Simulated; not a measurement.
## Two runs on CrS2F2

System: CrS2F2.
Method of the first run: RKS PBE0-D4/def2-SVP.

Text and figures count atoms from 1; the logs count them from 0 in places.

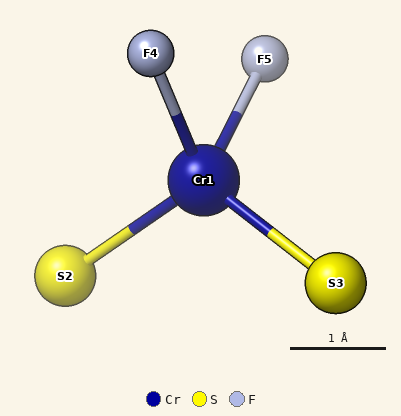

Figure 1. The input geometry (ball-and-stick view, seen at a tilt; atoms are numbered from 1 in the order of the input). Sticks mark near contacts. Bond lengths as drawn: Cr–F 1.72 Å and Cr–S 1.99 Å.

**The input, the first run**
```yaml
crystal:
  periodic: [false, false, false]
  atoms:
    - { symbol: Cr, position_ang: [0.04284, -0.000174, 0.029977] }
    - { symbol: S, position_ang: [-0.06921, -0.018844, 2.012152] }
    - { symbol: S, position_ang: [1.866789, 0.011551, -0.754238] }
    - { symbol: F, position_ang: [-1.031289, 1.123707, -0.709381] }
    - { symbol: F, position_ang: [-1.025831, -1.115361, -0.730163] }
basis:
  gaussian: { orbitals: def2-SVP }
hamiltonian:
  xc: pbe0
  dispersion: d4
output:
  forces: true
```

Launched with:
```bash
dft run input.yaml --threads 1 --pin off --max-ram 2560MiB --backend cpu --events-out ev --progress --plain --runs-dir out
```

Hardware: 1 thread of Arm Neoverse V2, 112 GiB of memory available, shared host.

**Output (the first run)**
```
Engine: dft, aarch64-unknown-linux-gnu
Functional definition: PBE0
  parameter a = 0.25
  parameter kappa = 0.804
  parameter beta = 0.06672455060314922
  exchange = (1 - a)*pbe_x(kappa = kappa, mu = beta*pi^2/3) + a*exact_x
  correlation = pbe_c(beta = beta)
925 factors; integrals over basis functions are off by at most 7.6e-4 eV
mean field evaluation 1: about -55488.8712 eV, gradient 4.6e1 eV
mean field evaluation 2: about -55434.7454 eV, gradient 1.8e2 eV
mean field evaluation 4: about -55482.4507 eV, gradient 8.3e1 eV
mean field evaluation 8: about -55492.9695 eV, gradient 3.8e-1 eV
mean field evaluation 16: about -55493.0628 eV, gradient 2.5e-3 eV
mean field -55493.06281093 eV, -2039.3324437528 hartree, gradient 1.3e-5 eV, S^2 0.000000; 0 other end points of the search recorded, 0 dependent functions left out
the calculation of the forces begins
reference -55493.06287773 eV, -2039.3324462078 hartree; 37, 37 occupied and 58, 58 virtual orbitals, 925 factors
Total energy: -55493.22384319 eV, -2039.3383615791 hartree
Atom 0 at     0.042840    -0.000174     0.029977 Å, force    -2.760342     0.011199    -1.931644 eV/Å
Atom 1 at    -0.069210    -0.018844     2.012152 Å, force     0.416952     0.008294    -0.784105 eV/Å
Atom 2 at     1.866789     0.011551    -0.754238 Å, force    -0.593880    -0.007576     0.660294 eV/Å
Atom 3 at    -1.031289     1.123707    -0.709381 Å, force     1.465899     1.116466     1.038145 eV/Å
Atom 4 at    -1.025831    -1.115361    -0.730163 Å, force     1.471371    -1.128384     1.017310 eV/Å
Dipole moment:     0.392393    -0.001592     0.274590 e Å
```

For the second run the input was changed thus:
```diff
-    - { symbol: Cr, position_ang: [0.04284, -0.000174, 0.029977] }
-    - { symbol: S, position_ang: [-0.06921, -0.018844, 2.012152] }
-    - { symbol: S, position_ang: [1.866789, 0.011551, -0.754238] }
-    - { symbol: F, position_ang: [-1.031289, 1.123707, -0.709381] }
-    - { symbol: F, position_ang: [-1.025831, -1.115361, -0.730163] }
+    - { symbol: Cr, position_ang: [-0.184817, 0.00075, -0.129334] }
+    - { symbol: S, position_ang: [0.344555, -0.015882, 1.801673] }
+    - { symbol: S, position_ang: [1.810761, 0.007137, -0.29342] }
+    - { symbol: F, position_ang: [-1.02219, 1.366418, -0.700346] }
+    - { symbol: F, position_ang: [-1.015548, -1.35815, -0.725634] }
```

Predict how the results change.

With the same method and basis, the second run lies 13.3 kcal/mol higher. The largest force goes from 3.369 to 2.923 eV/Å. On the same kind of shared host the second run took about 4 times as long.

**Output (the second run)**
```
Engine: dft, aarch64-unknown-linux-gnu
Functional definition: PBE0
  parameter a = 0.25
  parameter kappa = 0.804
  parameter beta = 0.06672455060314922
  exchange = (1 - a)*pbe_x(kappa = kappa, mu = beta*pi^2/3) + a*exact_x
  correlation = pbe_c(beta = beta)
925 factors; integrals over basis functions are off by at most 6.6e-4 eV
mean field evaluation 1: about -55473.3875 eV, gradient 9.9e1 eV
mean field evaluation 2: about -55364.5902 eV, gradient 1.9e2 eV
mean field evaluation 4: about -55439.1061 eV, gradient 1.8e2 eV
mean field evaluation 8: about -55492.1252 eV, gradient 4.8e-1 eV
mean field evaluation 16: about -55492.1259 eV, gradient 6.1e-6 eV
mean field evaluation 32: about -55492.4806 eV, gradient 1.3e-5 eV
mean field -55492.48063209 eV, -2039.3110490750 hartree, gradient 1.2e-6 eV, S^2 0.000000; 4 other end points of the search recorded, 0 dependent functions left out
the calculation of the forces begins
reference -55492.48070083 eV, -2039.3110516012 hartree; 37, 37 occupied and 58, 58 virtual orbitals, 925 factors
Total energy: -55492.64516679 eV, -2039.3170956136 hartree
Atom 0 at    -0.184817     0.000750    -0.129334 Å, force     1.419563    -0.005760     0.993388 eV/Å
Atom 1 at     0.344555    -0.015882     1.801673 Å, force    -2.644648    -0.017995     1.244245 eV/Å
Atom 2 at     1.810761     0.007137    -0.293420 Å, force     0.263155     0.027658    -2.910776 eV/Å
Atom 3 at    -1.022190     1.366418    -0.700346 Å, force     0.481389    -0.175850     0.334958 eV/Å
Atom 4 at    -1.015548    -1.358150    -0.725634 Å, force     0.480541     0.171947     0.338186 eV/Å
Dipole moment:     0.294056    -0.001193     0.205775 e Å
```

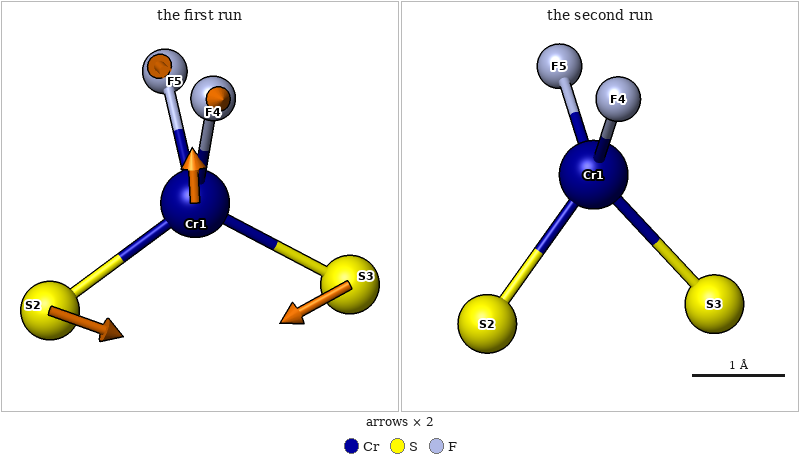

Figure 2. The two input geometries at one scale (ball-and-stick view, seen at a tilt). The orange arrows on the first give the shifts of the atoms after the best rigid fit, magnified 2 times. The largest moves after the best rigid fit, 0.45 Å, are those of S2 and S3. Largest moves by element: S 0.45 Å, Cr 0.31 Å, F 0.24 Å. Among the contacts that change: Cr1–F4 1.721 → 1.701 Å, Cr1–S2 1.985 → 2.002 Å.

**The two runs side by side**

| quantity | the first run | the second run |
| --- | --- | --- |
| outcome | converged | converged |
| total energy (hartree) | −2039.338362 | −2039.317096 |
| largest force (eV/Å) | 3.369 | 2.923 |
| basis functions | 95 | 95 |
| wall time (shared host) | 5.8 s | 23 s |

For both runs: The run takes a singlet; with an open-shell metal another spin state may lie lower.
